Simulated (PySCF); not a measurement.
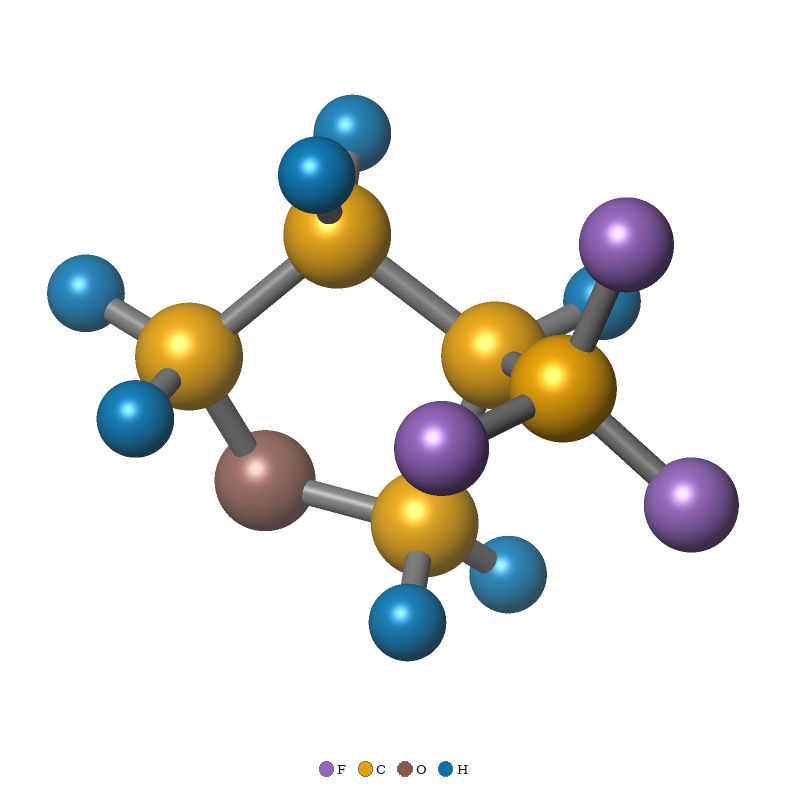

Geometry: an end point of a reaction path computed with GFN2-xTB. Properties computed with PBE0/pcSseg-1, gas phase (PySCF 2.14.0).

Estimate the HOMO–LUMO gap.

8.86 eV.

Give the HOMO energy (Kohn–Sham orbital) at this level.

−7.74 eV.

Estimate the dipole moment.

1.51 D.

Cost: the PBE0/pcSseg-1 NMR shielding run behind this (16 atoms in its input) took 66 s of wall time on one thread of Intel Xeon at 2.5 GHz, with a peak memory of 0.84 GiB. The host was shared, so the time is rough.
